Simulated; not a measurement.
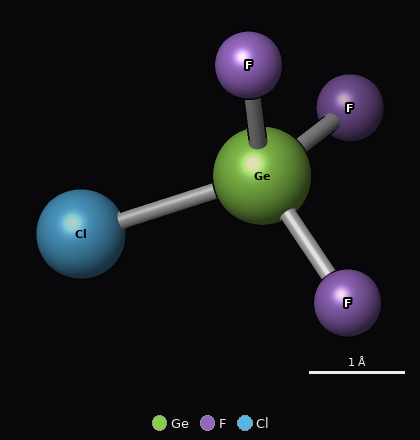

The structure as given in the input (ball-and-stick view, seen at a tilt). Sticks mark near contacts.

# Molecular dynamics, with input and output: GeClF3 (part 1 of 5)

- system: GeClF3
- method: RKS PBE/def2-SVP

It belongs to a series of runs on one base structure; here: dynamics from the start.

The input:
```yaml
crystal:
  periodic: [false, false, false]
  atoms:
    - { symbol: Ge, position_ang: [-0.026837, -0.047064, -0.01886] }
    - { symbol: F, position_ang: [-0.001632, -0.003047, 1.70699] }
    - { symbol: F, position_ang: [1.608842, -0.003075, -0.569984] }
    - { symbol: F, position_ang: [-0.806487, 1.391412, -0.570272] }
    - { symbol: Cl, position_ang: [-1.026587, -1.778827, -0.725973] }
basis:
  gaussian: { orbitals: def2-SVP }
hamiltonian:
  xc: pbe
md:
  timestep: 1.0
  n_steps: 300
  ensemble: nvt_langevin
  temperature: 1000.0
  initial_velocities: maxwell_boltzmann
  seed: 349343
  friction: 0.001
```

Hardware: 1 thread of Arm Neoverse V1, 24 GiB of memory available, shared host.

Launched with:
```bash
dft run input.yaml --threads 1 --pin off --max-ram 2048MiB --backend cpu --events-out ev --progress --plain --runs-dir out
```

Output:
```
Engine: dft, aarch64-unknown-linux-gnu
Functional definition: PBE
  parameter kappa = 0.804
  parameter beta = 0.06672455060314922
  exchange = pbe_x(kappa = kappa, mu = beta*pi^2/3)
  correlation = pbe_c(beta = beta)
990 factors; their error is unknown
mean field evaluation 1: about -77151.6438 eV, gradient 5.8e1 eV
mean field evaluation 2: about -77128.4917 eV, gradient 1.4e2 eV
mean field evaluation 4: about -77156.6849 eV, gradient 4.9e0 eV
mean field evaluation 8: about -77156.7450 eV, gradient 2.2e-2 eV
mean field evaluation 16: about -77156.6723 eV, gradient 1.3e-5 eV
mean field -77156.67229760 eV, -2835.4554082659 hartree, gradient 1.3e-5 eV, S^2 0.000000; 0 other end points of the search recorded, 0 dependent functions left out
the calculation of the forces begins
reference -77156.67232445 eV, -2835.4554092525 hartree; 38, 38 occupied and 54, 54 virtual orbitals, 990 factors
md step     0: t =     0.00 fs  T =   800.0 K  F+E_penalty+E_count = -77156.67229760 eV  E_kin = 0.517040 eV  (26 SCF iters)
these checks for a lower state are left out or cut short: starts, cluster_reference, orbital_swaps, neighbouring_geometries, increment
990 factors; their error is unknown
mean field -77156.66926549 eV, -2835.4552968379 hartree, gradient 2.6e-5 eV, S^2 0.000000; 0 other end points of the search recorded, 0 dependent functions left out
the calculation of the forces begins
reference -77156.66929238 eV, -2835.4552978261 hartree; 38, 38 occupied and 54, 54 virtual orbitals, 990 factors
md step     1: t =     1.00 fs  T =   810.4 K  F+E_penalty+E_count = -77156.66926549 eV  E_kin = 0.523764 eV  (27 SCF iters)
[... from here on the SCF iterations and repeated set-up lines of each step are left out, up to the last step ...]
md step     2: t =     2.00 fs  T =   797.1 K  F+E_penalty+E_count = -77156.66018968 eV  E_kin = 0.515198 eV  (27 SCF iters)
md step     3: t =     3.00 fs  T =   777.3 K  F+E_penalty+E_count = -77156.64563844 eV  E_kin = 0.502349 eV  (27 SCF iters)
md step     4: t =     4.00 fs  T =   796.9 K  F+E_penalty+E_count = -77156.62570483 eV  E_kin = 0.515059 eV  (27 SCF iters)
md step     5: t =     5.00 fs  T =   775.7 K  F+E_penalty+E_count = -77156.60126874 eV  E_kin = 0.501365 eV  (26 SCF iters)
md step     6: t =     6.00 fs  T =   778.0 K  F+E_penalty+E_count = -77156.57412859 eV  E_kin = 0.502814 eV  (27 SCF iters)
md step     7: t =     7.00 fs  T =   715.5 K  F+E_penalty+E_count = -77156.54662943 eV  E_kin = 0.462409 eV  (27 SCF iters)
md step     8: t =     8.00 fs  T =   688.3 K  F+E_penalty+E_count = -77156.52042336 eV  E_kin = 0.444848 eV  (26 SCF iters)
md step     9: t =     9.00 fs  T =   613.6 K  F+E_penalty+E_count = -77156.49757641 eV  E_kin = 0.396556 eV  (27 SCF iters)
md step    10: t =    10.00 fs  T =   588.3 K  F+E_penalty+E_count = -77156.48140758 eV  E_kin = 0.380200 eV  (27 SCF iters)
md step    11: t =    11.00 fs  T =   565.3 K  F+E_penalty+E_count = -77156.47218053 eV  E_kin = 0.365339 eV  (26 SCF iters)
md step    12: t =    12.00 fs  T =   568.0 K  F+E_penalty+E_count = -77156.47016676 eV  E_kin = 0.367128 eV  (27 SCF iters)
md step    13: t =    13.00 fs  T =   569.3 K  F+E_penalty+E_count = -77156.47552540 eV  E_kin = 0.367923 eV  (27 SCF iters)
md step    14: t =    14.00 fs  T =   573.5 K  F+E_penalty+E_count = -77156.48651336 eV  E_kin = 0.370629 eV  (26 SCF iters)
md step    15: t =    15.00 fs  T =   609.8 K  F+E_penalty+E_count = -77156.50272398 eV  E_kin = 0.394095 eV  (27 SCF iters)
md step    16: t =    16.00 fs  T =   642.3 K  F+E_penalty+E_count = -77156.52290905 eV  E_kin = 0.415089 eV  (26 SCF iters)
md step    17: t =    17.00 fs  T =   681.4 K  F+E_penalty+E_count = -77156.54327723 eV  E_kin = 0.440384 eV  (26 SCF iters)
md step    18: t =    18.00 fs  T =   708.6 K  F+E_penalty+E_count = -77156.56111000 eV  E_kin = 0.457946 eV  (27 SCF iters)
md step    19: t =    19.00 fs  T =   719.4 K  F+E_penalty+E_count = -77156.57458966 eV  E_kin = 0.464976 eV  (26 SCF iters)
md step    20: t =    20.00 fs  T =   719.7 K  F+E_penalty+E_count = -77156.58247070 eV  E_kin = 0.465149 eV  (26 SCF iters)
md step    21: t =    21.00 fs  T =   726.9 K  F+E_penalty+E_count = -77156.58473821 eV  E_kin = 0.469778 eV  (26 SCF iters)
md step    22: t =    22.00 fs  T =   757.1 K  F+E_penalty+E_count = -77156.58132123 eV  E_kin = 0.489297 eV  (27 SCF iters)
md step    23: t =    23.00 fs  T =   713.6 K  F+E_penalty+E_count = -77156.57240309 eV  E_kin = 0.461208 eV  (27 SCF iters)
md step    24: t =    24.00 fs  T =   719.0 K  F+E_penalty+E_count = -77156.55907451 eV  E_kin = 0.464669 eV  (26 SCF iters)
md step    25: t =    25.00 fs  T =   712.2 K  F+E_penalty+E_count = -77156.54240110 eV  E_kin = 0.460271 eV  (27 SCF iters)
md step    26: t =    26.00 fs  T =   693.1 K  F+E_penalty+E_count = -77156.52332236 eV  E_kin = 0.447926 eV  (26 SCF iters)
md step    27: t =    27.00 fs  T =   660.4 K  F+E_penalty+E_count = -77156.50269562 eV  E_kin = 0.426844 eV  (28 SCF iters)
md step    28: t =    28.00 fs  T =   623.8 K  F+E_penalty+E_count = -77156.48179056 eV  E_kin = 0.403152 eV  (28 SCF iters)
md step    29: t =    29.00 fs  T =   595.8 K  F+E_penalty+E_count = -77156.46176675 eV  E_kin = 0.385079 eV  (28 SCF iters)
md step    30: t =    30.00 fs  T =   561.6 K  F+E_penalty+E_count = -77156.44387319 eV  E_kin = 0.362946 eV  (28 SCF iters)
md step    31: t =    31.00 fs  T =   526.6 K  F+E_penalty+E_count = -77156.42957976 eV  E_kin = 0.340348 eV  (28 SCF iters)
md step    32: t =    32.00 fs  T =   502.6 K  F+E_penalty+E_count = -77156.41899782 eV  E_kin = 0.324847 eV  (28 SCF iters)
md step    33: t =    33.00 fs  T =   504.8 K  F+E_penalty+E_count = -77156.41214566 eV  E_kin = 0.326243 eV  (28 SCF iters)
md step    34: t =    34.00 fs  T =   487.4 K  F+E_penalty+E_count = -77156.40962045 eV  E_kin = 0.315031 eV  (28 SCF iters)
md step    35: t =    35.00 fs  T =   466.3 K  F+E_penalty+E_count = -77156.41139343 eV  E_kin = 0.301369 eV  (28 SCF iters)
md step    36: t =    36.00 fs  T =   499.9 K  F+E_penalty+E_count = -77156.41731843 eV  E_kin = 0.323112 eV  (28 SCF iters)
md step    37: t =    37.00 fs  T =   521.5 K  F+E_penalty+E_count = -77156.42670677 eV  E_kin = 0.337024 eV  (28 SCF iters)
md step    38: t =    38.00 fs  T =   567.2 K  F+E_penalty+E_count = -77156.43923191 eV  E_kin = 0.366603 eV  (27 SCF iters)
md step    39: t =    39.00 fs  T =   579.0 K  F+E_penalty+E_count = -77156.45403401 eV  E_kin = 0.374181 eV  (28 SCF iters)
md step    40: t =    40.00 fs  T =   617.5 K  F+E_penalty+E_count = -77156.47033252 eV  E_kin = 0.399082 eV  (28 SCF iters)
md step    41: t =    41.00 fs  T =   635.5 K  F+E_penalty+E_count = -77156.48746178 eV  E_kin = 0.410741 eV  (27 SCF iters)
md step    42: t =    42.00 fs  T =   662.7 K  F+E_penalty+E_count = -77156.50428664 eV  E_kin = 0.428305 eV  (28 SCF iters)
md step    43: t =    43.00 fs  T =   727.6 K  F+E_penalty+E_count = -77156.52076552 eV  E_kin = 0.470253 eV  (28 SCF iters)
md step    44: t =    44.00 fs  T =   712.2 K  F+E_penalty+E_count = -77156.53556859 eV  E_kin = 0.460315 eV  (26 SCF iters)
md step    45: t =    45.00 fs  T =   731.4 K  F+E_penalty+E_count = -77156.54751220 eV  E_kin = 0.472735 eV  (27 SCF iters)
md step    46: t =    46.00 fs  T =   753.1 K  F+E_penalty+E_count = -77156.55599291 eV  E_kin = 0.486740 eV  (26 SCF iters)
md step    47: t =    47.00 fs  T =   755.0 K  F+E_penalty+E_count = -77156.56014445 eV  E_kin = 0.487972 eV  (27 SCF iters)
md step    48: t =    48.00 fs  T =   750.5 K  F+E_penalty+E_count = -77156.55988723 eV  E_kin = 0.485067 eV  (27 SCF iters)
md step    49: t =    49.00 fs  T =   733.3 K  F+E_penalty+E_count = -77156.55520394 eV  E_kin = 0.473937 eV  (26 SCF iters)
md step    50: t =    50.00 fs  T =   698.5 K  F+E_penalty+E_count = -77156.54619012 eV  E_kin = 0.451412 eV  (27 SCF iters)
md step    51: t =    51.00 fs  T =   681.5 K  F+E_penalty+E_count = -77156.53336843 eV  E_kin = 0.440453 eV  (26 SCF iters)
md step    52: t =    52.00 fs  T =   635.8 K  F+E_penalty+E_count = -77156.51759362 eV  E_kin = 0.410905 eV  (26 SCF iters)
md step    53: t =    53.00 fs  T =   607.0 K  F+E_penalty+E_count = -77156.50052670 eV  E_kin = 0.392319 eV  (26 SCF iters)
md step    54: t =    54.00 fs  T =   627.1 K  F+E_penalty+E_count = -77156.48368721 eV  E_kin = 0.405313 eV  (26 SCF iters)
md step    55: t =    55.00 fs  T =   596.0 K  F+E_penalty+E_count = -77156.46899224 eV  E_kin = 0.385170 eV  (26 SCF iters)
md step    56: t =    56.00 fs  T =   594.2 K  F+E_penalty+E_count = -77156.45850871 eV  E_kin = 0.384061 eV  (26 SCF iters)
md step    57: t =    57.00 fs  T =   572.0 K  F+E_penalty+E_count = -77156.45356990 eV  E_kin = 0.369678 eV  (26 SCF iters)
md step    58: t =    58.00 fs  T =   578.9 K  F+E_penalty+E_count = -77156.45459735 eV  E_kin = 0.374130 eV  (26 SCF iters)
md step    59: t =    59.00 fs  T =   612.4 K  F+E_penalty+E_count = -77156.46206204 eV  E_kin = 0.395767 eV  (26 SCF iters)
md step    60: t =    60.00 fs  T =   629.2 K  F+E_penalty+E_count = -77156.47554711 eV  E_kin = 0.406630 eV  (27 SCF iters)
md step    61: t =    61.00 fs  T =   636.2 K  F+E_penalty+E_count = -77156.49344740 eV  E_kin = 0.411156 eV  (27 SCF iters)
md step    62: t =    62.00 fs  T =   673.1 K  F+E_penalty+E_count = -77156.51481482 eV  E_kin = 0.435018 eV  (26 SCF iters)
md step    63: t =    63.00 fs  T =   668.6 K  F+E_penalty+E_count = -77156.53782822 eV  E_kin = 0.432105 eV  (25 SCF iters)
md step    64: t =    64.00 fs  T =   725.8 K  F+E_penalty+E_count = -77156.56068981 eV  E_kin = 0.469105 eV  (26 SCF iters)
md step    65: t =    65.00 fs  T =   757.4 K  F+E_penalty+E_count = -77156.58102891 eV  E_kin = 0.489481 eV  (26 SCF iters)
md step    66: t =    66.00 fs  T =   777.5 K  F+E_penalty+E_count = -77156.59702643 eV  E_kin = 0.502530 eV  (25 SCF iters)
md step    67: t =    67.00 fs  T =   808.5 K  F+E_penalty+E_count = -77156.60786691 eV  E_kin = 0.522519 eV  (26 SCF iters)
md step    68: t =    68.00 fs  T =   809.1 K  F+E_penalty+E_count = -77156.61301547 eV  E_kin = 0.522944 eV  (27 SCF iters)
md step    69: t =    69.00 fs  T =   832.3 K  F+E_penalty+E_count = -77156.61227535 eV  E_kin = 0.537909 eV  (27 SCF iters)
md step    70: t =    70.00 fs  T =   829.8 K  F+E_penalty+E_count = -77156.60602024 eV  E_kin = 0.536313 eV  (27 SCF iters)
md step    71: t =    71.00 fs  T =   816.6 K  F+E_penalty+E_count = -77156.59533351 eV  E_kin = 0.527740 eV  (27 SCF iters)
md step    72: t =    72.00 fs  T =   800.9 K  F+E_penalty+E_count = -77156.58080590 eV  E_kin = 0.517638 eV  (27 SCF iters)
md step    73: t =    73.00 fs  T =   761.6 K  F+E_penalty+E_count = -77156.56323994 eV  E_kin = 0.492231 eV  (27 SCF iters)
md step    74: t =    74.00 fs  T =   738.2 K  F+E_penalty+E_count = -77156.54400511 eV  E_kin = 0.477101 eV  (27 SCF iters)
md step    75: t =    75.00 fs  T =   702.5 K  F+E_penalty+E_count = -77156.52482488 eV  E_kin = 0.454024 eV  (28 SCF iters)
md step    76: t =    76.00 fs  T =   663.7 K  F+E_penalty+E_count = -77156.50698574 eV  E_kin = 0.428936 eV  (28 SCF iters)
md step    77: t =    77.00 fs  T =   628.8 K  F+E_penalty+E_count = -77156.49033414 eV  E_kin = 0.406396 eV  (28 SCF iters)
md step    78: t =    78.00 fs  T =   604.7 K  F+E_penalty+E_count = -77156.47419289 eV  E_kin = 0.390799 eV  (28 SCF iters)
md step    79: t =    79.00 fs  T =   568.2 K  F+E_penalty+E_count = -77156.46003181 eV  E_kin = 0.367240 eV  (27 SCF iters)
md step    80: t =    80.00 fs  T =   540.1 K  F+E_penalty+E_count = -77156.44954523 eV  E_kin = 0.349069 eV  (28 SCF iters)
md step    81: t =    81.00 fs  T =   501.2 K  F+E_penalty+E_count = -77156.44263959 eV  E_kin = 0.323913 eV  (28 SCF iters)
md step    82: t =    82.00 fs  T =   497.9 K  F+E_penalty+E_count = -77156.43937153 eV  E_kin = 0.321808 eV  (28 SCF iters)
md step    83: t =    83.00 fs  T =   498.2 K  F+E_penalty+E_count = -77156.43987083 eV  E_kin = 0.321977 eV  (28 SCF iters)
md step    84: t =    84.00 fs  T =   495.2 K  F+E_penalty+E_count = -77156.44428219 eV  E_kin = 0.320054 eV  (28 SCF iters)
md step    85: t =    85.00 fs  T =   495.9 K  F+E_penalty+E_count = -77156.45317638 eV  E_kin = 0.320507 eV  (28 SCF iters)
md step    86: t =    86.00 fs  T =   505.9 K  F+E_penalty+E_count = -77156.46552865 eV  E_kin = 0.326937 eV  (28 SCF iters)
md step    87: t =    87.00 fs  T =   526.7 K  F+E_penalty+E_count = -77156.48018630 eV  E_kin = 0.340437 eV  (28 SCF iters)
md step    88: t =    88.00 fs  T =   546.8 K  F+E_penalty+E_count = -77156.49716298 eV  E_kin = 0.353383 eV  (27 SCF iters)
md step    89: t =    89.00 fs  T =   549.9 K  F+E_penalty+E_count = -77156.51489742 eV  E_kin = 0.355390 eV  (27 SCF iters)
md step    90: t =    90.00 fs  T =   563.9 K  F+E_penalty+E_count = -77156.53149168 eV  E_kin = 0.364423 eV  (27 SCF iters)
md step    91: t =    91.00 fs  T =   581.6 K  F+E_penalty+E_count = -77156.54620086 eV  E_kin = 0.375911 eV  (27 SCF iters)
md step    92: t =    92.00 fs  T =   597.0 K  F+E_penalty+E_count = -77156.55877409 eV  E_kin = 0.385825 eV  (27 SCF iters)
md step    93: t =    93.00 fs  T =   614.7 K  F+E_penalty+E_count = -77156.56801112 eV  E_kin = 0.397255 eV  (26 SCF iters)
md step    94: t =    94.00 fs  T =   610.8 K  F+E_penalty+E_count = -77156.57312386 eV  E_kin = 0.394777 eV  (27 SCF iters)
md step    95: t =    95.00 fs  T =   607.0 K  F+E_penalty+E_count = -77156.57377092 eV  E_kin = 0.392298 eV  (26 SCF iters)
md step    96: t =    96.00 fs  T =   610.0 K  F+E_penalty+E_count = -77156.56985405 eV  E_kin = 0.394217 eV  (26 SCF iters)
md step    97: t =    97.00 fs  T =   577.9 K  F+E_penalty+E_count = -77156.56152068 eV  E_kin = 0.373489 eV  (27 SCF iters)
md step    98: t =    98.00 fs  T =   539.8 K  F+E_penalty+E_count = -77156.54864274 eV  E_kin = 0.348855 eV  (26 SCF iters)
md step    99: t =    99.00 fs  T =   528.1 K  F+E_penalty+E_count = -77156.53247895 eV  E_kin = 0.341282 eV  (27 SCF iters)
md step   100: t =   100.00 fs  T =   529.2 K  F+E_penalty+E_count = -77156.51408989 eV  E_kin = 0.342054 eV  (27 SCF iters)
md step   101: t =   101.00 fs  T =   526.6 K  F+E_penalty+E_count = -77156.49418231 eV  E_kin = 0.340364 eV  (27 SCF iters)
md step   102: t =   102.00 fs  T =   472.5 K  F+E_penalty+E_count = -77156.47522535 eV  E_kin = 0.305373 eV  (26 SCF iters)
md step   103: t =   103.00 fs  T =   456.3 K  F+E_penalty+E_count = -77156.45946877 eV  E_kin = 0.294913 eV  (28 SCF iters)
md step   104: t =   104.00 fs  T =   441.3 K  F+E_penalty+E_count = -77156.44852808 eV  E_kin = 0.285244 eV  (28 SCF iters)
md step   105: t =   105.00 fs  T =   429.1 K  F+E_penalty+E_count = -77156.44378541 eV  E_kin = 0.277314 eV  (28 SCF iters)
md step   106: t =   106.00 fs  T =   392.4 K  F+E_penalty+E_count = -77156.44510554 eV  E_kin = 0.253631 eV  (28 SCF iters)
md step   107: t =   107.00 fs  T =   407.9 K  F+E_penalty+E_count = -77156.45315195 eV  E_kin = 0.263611 eV  (28 SCF iters)
md step   108: t =   108.00 fs  T =   424.9 K  F+E_penalty+E_count = -77156.46730228 eV  E_kin = 0.274604 eV  (28 SCF iters)
md step   109: t =   109.00 fs  T =   424.9 K  F+E_penalty+E_count = -77156.48537241 eV  E_kin = 0.274617 eV  (28 SCF iters)
md step   110: t =   110.00 fs  T =   449.1 K  F+E_penalty+E_count = -77156.50539391 eV  E_kin = 0.290272 eV  (26 SCF iters)
md step   111: t =   111.00 fs  T =   490.1 K  F+E_penalty+E_count = -77156.52674717 eV  E_kin = 0.316732 eV  (27 SCF iters)
md step   112: t =   112.00 fs  T =   500.4 K  F+E_penalty+E_count = -77156.54802805 eV  E_kin = 0.323435 eV  (27 SCF iters)
md step   113: t =   113.00 fs  T =   536.3 K  F+E_penalty+E_count = -77156.56713206 eV  E_kin = 0.346618 eV  (26 SCF iters)
md step   114: t =   114.00 fs  T =   566.4 K  F+E_penalty+E_count = -77156.58257742 eV  E_kin = 0.366043 eV  (26 SCF iters)
md step   115: t =   115.00 fs  T =   607.9 K  F+E_penalty+E_count = -77156.59304464 eV  E_kin = 0.392886 eV  (27 SCF iters)
md step   116: t =   116.00 fs  T =   623.0 K  F+E_penalty+E_count = -77156.59726607 eV  E_kin = 0.402655 eV  (26 SCF iters)
md step   117: t =   117.00 fs  T =   620.0 K  F+E_penalty+E_count = -77156.59458040 eV  E_kin = 0.400703 eV  (27 SCF iters)
md step   118: t =   118.00 fs  T =   575.2 K  F+E_penalty+E_count = -77156.58607446 eV  E_kin = 0.371784 eV  (27 SCF iters)
md step   119: t =   119.00 fs  T =   567.4 K  F+E_penalty+E_count = -77156.57299015 eV  E_kin = 0.366700 eV  (27 SCF iters)
md step   120: t =   120.00 fs  T =   559.5 K  F+E_penalty+E_count = -77156.55595951 eV  E_kin = 0.361588 eV  (27 SCF iters)
md step   121: t =   121.00 fs  T =   534.6 K  F+E_penalty+E_count = -77156.53628761 eV  E_kin = 0.345525 eV  (26 SCF iters)
md step   122: t =   122.00 fs  T =   492.9 K  F+E_penalty+E_count = -77156.51531756 eV  E_kin = 0.318531 eV  (27 SCF iters)
md step   123: t =   123.00 fs  T =   479.8 K  F+E_penalty+E_count = -77156.49416177 eV  E_kin = 0.310090 eV  (26 SCF iters)
md step   124: t =   124.00 fs  T =   456.3 K  F+E_penalty+E_count = -77156.47416331 eV  E_kin = 0.294907 eV  (27 SCF iters)
md step   125: t =   125.00 fs  T =   429.5 K  F+E_penalty+E_count = -77156.45687423 eV  E_kin = 0.277582 eV  (27 SCF iters)
md step   126: t =   126.00 fs  T =   402.8 K  F+E_penalty+E_count = -77156.44380975 eV  E_kin = 0.260325 eV  (28 SCF iters)
md step   127: t =   127.00 fs  T =   400.3 K  F+E_penalty+E_count = -77156.43483312 eV  E_kin = 0.258690 eV  (28 SCF iters)
md step   128: t =   128.00 fs  T =   385.0 K  F+E_penalty+E_count = -77156.43002078 eV  E_kin = 0.248833 eV  (28 SCF iters)
md step   129: t =   129.00 fs  T =   399.1 K  F+E_penalty+E_count = -77156.42998498 eV  E_kin = 0.257965 eV  (28 SCF iters)
md step   130: t =   130.00 fs  T =   432.2 K  F+E_penalty+E_count = -77156.43509113 eV  E_kin = 0.279320 eV  (28 SCF iters)
md step   131: t =   131.00 fs  T =   445.9 K  F+E_penalty+E_count = -77156.44476721 eV  E_kin = 0.288205 eV  (28 SCF iters)
md step   132: t =   132.00 fs  T =   489.5 K  F+E_penalty+E_count = -77156.45752037 eV  E_kin = 0.316354 eV  (28 SCF iters)
md step   133: t =   133.00 fs  T =   523.6 K  F+E_penalty+E_count = -77156.47322406 eV  E_kin = 0.338381 eV  (28 SCF iters)
md step   134: t =   134.00 fs  T =   561.5 K  F+E_penalty+E_count = -77156.49182259 eV  E_kin = 0.362874 eV  (28 SCF iters)
md step   135: t =   135.00 fs  T =   593.9 K  F+E_penalty+E_count = -77156.51219179 eV  E_kin = 0.383818 eV  (27 SCF iters)
md step   136: t =   136.00 fs  T =   642.0 K  F+E_penalty+E_count = -77156.53335352 eV  E_kin = 0.414904 eV  (27 SCF iters)
md step   137: t =   137.00 fs  T =   660.6 K  F+E_penalty+E_count = -77156.55363921 eV  E_kin = 0.426969 eV  (27 SCF iters)
md step   138: t =   138.00 fs  T =   695.5 K  F+E_penalty+E_count = -77156.57176793 eV  E_kin = 0.449516 eV  (26 SCF iters)
md step   139: t =   139.00 fs  T =   726.5 K  F+E_penalty+E_count = -77156.58662202 eV  E_kin = 0.469535 eV  (27 SCF iters)
md step   140: t =   140.00 fs  T =   753.0 K  F+E_penalty+E_count = -77156.59672347 eV  E_kin = 0.486654 eV  (27 SCF iters)
md step   141: t =   141.00 fs  T =   774.1 K  F+E_penalty+E_count = -77156.60095450 eV  E_kin = 0.500295 eV  (27 SCF iters)
md step   142: t =   142.00 fs  T =   787.1 K  F+E_penalty+E_count = -77156.59875423 eV  E_kin = 0.508673 eV  (27 SCF iters)
md step   143: t =   143.00 fs  T =   784.4 K  F+E_penalty+E_count = -77156.58986594 eV  E_kin = 0.506976 eV  (27 SCF iters)
md step   144: t =   144.00 fs  T =   767.5 K  F+E_penalty+E_count = -77156.57428462 eV  E_kin = 0.496012 eV  (27 SCF iters)
md step   145: t =   145.00 fs  T =   707.5 K  F+E_penalty+E_count = -77156.55296477 eV  E_kin = 0.457232 eV  (27 SCF iters)
md step   146: t =   146.00 fs  T =   644.6 K  F+E_penalty+E_count = -77156.52810965 eV  E_kin = 0.416598 eV  (27 SCF iters)
md step   147: t =   147.00 fs  T =   610.2 K  F+E_penalty+E_count = -77156.50237011 eV  E_kin = 0.394392 eV  (27 SCF iters)
md step   148: t =   148.00 fs  T =   590.7 K  F+E_penalty+E_count = -77156.47705588 eV  E_kin = 0.381752 eV  (27 SCF iters)
md step   149: t =   149.00 fs  T =   565.3 K  F+E_penalty+E_count = -77156.45400055 eV  E_kin = 0.365341 eV  (27 SCF iters)
md step   150: t =   150.00 fs  T =   568.4 K  F+E_penalty+E_count = -77156.43612420 eV  E_kin = 0.367349 eV  (28 SCF iters)
```

Timing: the PBE/def2-SVP dynamics run behind this (5 atoms in its input) took 12 min on one thread of Arm Neoverse V1. The machine was shared with other jobs. The program was a development build.
